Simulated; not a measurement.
# Band gap in an electric field: BiCl₃ bilayer, AA

Runs of a BiCl₃ bilayer, AA, by PBE; each point is a run of its own. Spin–orbit coupling is left out, which changes the bands of Bi strongly.

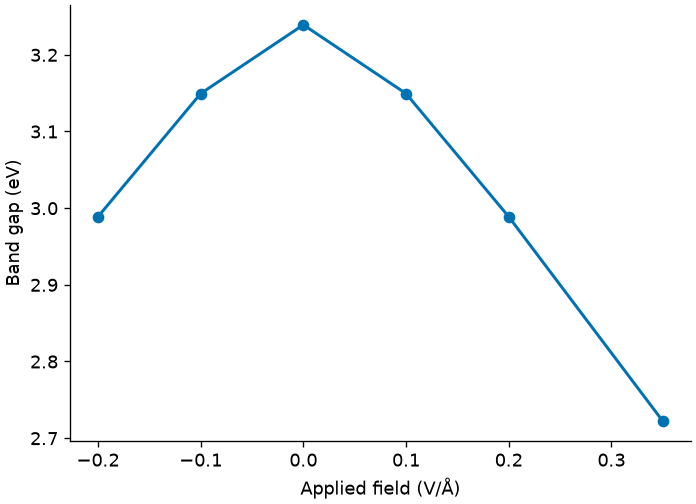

Without a field the gap is 3.24 eV; at 0.35 V/Å it is 2.72 eV.

```
Applied field (V/Å)  Band gap (eV)
               −0.2           2.99
               −0.1           3.15
                  0           3.24
                0.1           3.15
                0.2           2.99
               0.35           2.72
```

Unless a measurement is named, the values are calculated.

Wall times in the study that this comes from, which may hold more runs than are used here (PBE-D3(BJ), BiCl3, 16 atoms, k-mesh 12×12×1, cutoff 420 eV), all on 4 threads of Arm Neoverse V1, shared host:

| run | runs | wall time |
| --- | --- | --- |
| SCF, bands and DOS | 2 | 3.6 to 3.9 min each |
| SCF and bands | 4 | 3.3 to 3.7 min each |
